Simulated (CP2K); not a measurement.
# CSeS (carbo selenide) at PM6

What is the vertical ionisation energy of CSeS (carbo selenide) at PM6? 

Program for the calculation: CP2K 2026.2.

8 further runs of the same task are left out: 6 that didn't finish, 2 set aside as unsound or not needed.

### 1 The system as given

CSeS: 3 atoms, total charge 0, spin state singlet. SMILES: `S=C=[Se]`. Geometry: relaxed at PBE0-D4/def2-TZVP.

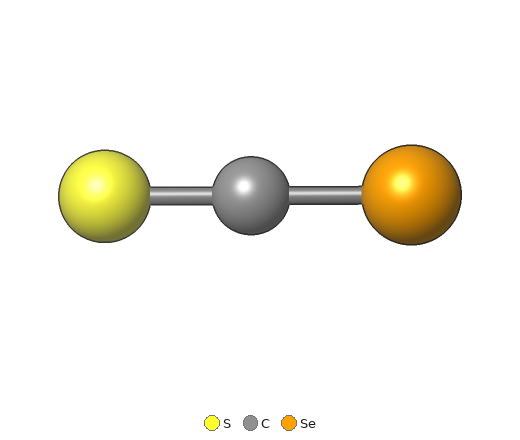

The structure, seen from a chosen angle (sulfur yellow, carbon grey, selenium orange).

### 2 The energy at PM6

molecule.pdb reads:

```
HETATM    1 S    MOL A   1       1.140  -0.992   0.506  1.00  0.00           S
HETATM    2 C    MOL A   1       0.035  -0.031   0.016  1.00  0.00           C
HETATM    3 Se   MOL A   1      -1.176   1.023  -0.521  1.00  0.00          SE
END
```

job.inp reads:

```
&GLOBAL
    PROJECT_NAME job
    RUN_TYPE ENERGY
    PRINT_LEVEL MEDIUM
&END GLOBAL
&FORCE_EVAL
    METHOD Quickstep
    &DFT
        &QS
            METHOD PM6
            EPS_DEFAULT 1.0E-10
            &SE
                &COULOMB
                    CUTOFF [angstrom] 50
                    RC_RANGE [angstrom] 0
                &END COULOMB
                &EXCHANGE
                    CUTOFF [angstrom] 50
                    RC_RANGE [angstrom] 0
                &END EXCHANGE
            &END SE
        &END QS
        &POISSON
            PERIODIC NONE
            POISSON_SOLVER ANALYTIC
        &END POISSON
        # SCF settings
        &SCF
            SCF_GUESS ATOMIC
            EPS_SCF 1.0E-07
            MAX_SCF 100
            &DIAGONALIZATION
                ALGORITHM STANDARD
            &END DIAGONALIZATION
            &MIXING
                METHOD DIRECT_P_MIXING
                ALPHA 0.4
            &END MIXING
        &END SCF
        &PRINT
            &MOMENTS
                PERIODIC F
                REFERENCE COM
                MAX_MOMENT 1
            &END MOMENTS
            &MO ON
                ENERGIES T
                OCCUPATION_NUMBERS T
                NDIGITS 6
                &EACH
                    QS_SCF 0
                &END EACH
                ADD_LAST NUMERIC
            &END MO
            &HIRSHFELD OFF
            &END HIRSHFELD
        &END PRINT
    &END DFT
    # atoms, cell and kinds
    &SUBSYS
        # vacuum box
        &CELL
            ABC 12.3 12 11
            PERIODIC NONE
        &END CELL
        &TOPOLOGY
            COORD_FILE_NAME molecule.pdb
            COORD_FILE_FORMAT PDB
            CONN_FILE_FORMAT OFF
            &CENTER_COORDINATES
            &END CENTER_COORDINATES
        &END TOPOLOGY
    &END SUBSYS
&END FORCE_EVAL
```

Launch:

```console
$ OMP_NUM_THREADS=1 cp2k.psmp job.inp > job.out
```

What it wrote:

```text
CP2K| version string:                                       CP2K version 2026.2
[...]
 GLOBAL| Method name                                                        CP2K
[...]
 GLOBAL| Run type                                                         ENERGY
[...]
                             - Atoms:                                          3
[...]
                             - Spherical basis functions:                     17
[...]
 Number of electrons:                                                         16
[...]
     1 P_Mix/Diag. 0.40E+00    0.0     0.73197544       -13.6055631731 -1.36E+01
[...]
    20 DIIS/Diag.  0.50E-07    0.0     0.00000006       -16.0423549279 -1.42E-14
  *** SCF run converged in    20 steps ***
  Core-core repulsion energy [eV]:                            456.49730784179002
  Core Hamiltonian energy [eV]:                              -655.52026919880905
  Two-electron integral energy [eV]:                         -475.02343310056045
  Electronic energy [eV]:                                    -893.03198574908936
  Total energy [eV]:                                         -436.53467790729934
  Atomic reference energy [eV]:                               438.86350415334039
  Heat of formation [kcal/mol]:                                53.70401329397026
[...]
 SE_DIPOLE| Moment [Debye]         -0.81690653       0.71054738      -0.36224760
 SE_DIPOLE| Derivative [a.u.]       0.00000000       0.00000000       0.00000000
 ENERGY| Total FORCE_EVAL ( QS ) energy [hartree]            -16.042354927940238
[...]
```

Run time: 0.22 s. Hardware: 1 thread of Arm Neoverse V2, shared host.

### 3 The doublet cation at the same level

molecule.pdb is that of step 2.

calc.inp reads:

```
&GLOBAL
  PROJECT_NAME calc
  RUN_TYPE ENERGY
  PRINT_LEVEL MEDIUM
&END GLOBAL
&FORCE_EVAL
  METHOD QUICKSTEP
  &DFT
    CHARGE 1
    MULTIPLICITY 2
    UKS T
    # Quickstep
    &QS
      METHOD PM6
      EPS_DEFAULT 1.0E-10
      &SE
        &COULOMB
          CUTOFF [angstrom] 50
          RC_RANGE [angstrom] 0
        &END COULOMB
        &EXCHANGE
          CUTOFF [angstrom] 50
          RC_RANGE [angstrom] 0
        &END EXCHANGE
      &END SE
    &END QS
    # no periodic images
    &POISSON
      PERIODIC NONE
      POISSON_SOLVER ANALYTIC
    &END POISSON
    &SCF
      SCF_GUESS ATOMIC
      EPS_SCF 1.0E-07
      MAX_SCF 40
      &OT ON
        MINIMIZER CG
        PRECONDITIONER FULL_SINGLE_INVERSE
      &END OT
      &OUTER_SCF
        EPS_SCF 1.0E-07
        MAX_SCF 10
      &END OUTER_SCF
    &END SCF
    # extra output
    &PRINT
      &MOMENTS
        PERIODIC F
        REFERENCE COM
        MAX_MOMENT 1
      &END MOMENTS
      &MO_CUBES
        NLUMO 3
        NHOMO -1
        WRITE_CUBE F
      &END MO_CUBES
      &HIRSHFELD OFF
      &END HIRSHFELD
    &END PRINT
  &END DFT
  &SUBSYS
    &CELL
      ABC [angstrom] 12.3 12 11
      PERIODIC NONE
    &END CELL
    &TOPOLOGY
      COORD_FILE_NAME molecule.pdb
      COORD_FILE_FORMAT PDB
      CONN_FILE_FORMAT OFF
      &CENTER_COORDINATES
      &END CENTER_COORDINATES
    &END TOPOLOGY
  &END SUBSYS
&END FORCE_EVAL
```

Launch:

```console
$ OMP_NUM_THREADS=1 cp2k.psmp calc.inp > calc.out
```

What it wrote:

```text
CP2K| version string:                                       CP2K version 2026.2
[...]
 GLOBAL| Method name                                                        CP2K
[...]
 GLOBAL| Run type                                                         ENERGY
[...]
                             - Atoms:                                          3
[...]
                             - Spherical basis functions:                     17
[...]
 Number of electrons:                                                          8
[...]
     1 OT CG       0.80E-01    0.0     0.18434979       -13.6079401426 -1.36E+01
[...]
    26 OT CG       0.51E+00    0.0     0.00000008       -15.7254205922 -7.71E-13
  *** SCF run converged in    26 steps ***
  Core-core repulsion energy [eV]:                            456.49730784179002
  Core Hamiltonian energy [eV]:                              -620.87816677269643
  Two-electron integral energy [eV]:                         -527.05919421954843
  Electronic energy [eV]:                                    -884.40776388247059
  Total energy [eV]:                                         -427.91045604068069
  Atomic reference energy [eV]:                               438.86350415334039
  Heat of formation [kcal/mol]:                               252.58330991920903
[...]
 SE_DIPOLE| Moment [Debye]         -2.52766328       2.19862439      -1.12090200
 SE_DIPOLE| Derivative [a.u.]       0.00000000       0.00000000       0.00000000
 *** WARNING in qs_scf_post_se.F:140 :: Printing of MO cube files not ***
 *** implemented for Semi-Empirical method.                           ***
 ENERGY| Total FORCE_EVAL ( QS ) energy [hartree]            -15.725420592219537
[...]
```

Wall time 1.1 s (1 thread of Arm Neoverse V2, shared host).

### 4 Outcome

Level: PM6.

| quantity | value |
| --- | --- |
| singlet CSeS: total energy | -16.04235 Eh |
| singlet CSeS: dipole moment | 1.14 D |
| singlet CSeS: HOMO energy | -8.99 eV |
| singlet CSeS: heat of formation | 53.7 kcal/mol |
| doublet cation: total energy | -15.72542 Eh |
| doublet cation: heat of formation | 252.6 kcal/mol |
| vertical ionisation energy (to the doublet cation) | 8.624 eV |

In words: The vertical ionisation energy comes to 8.62 eV (199 kcal/mol).
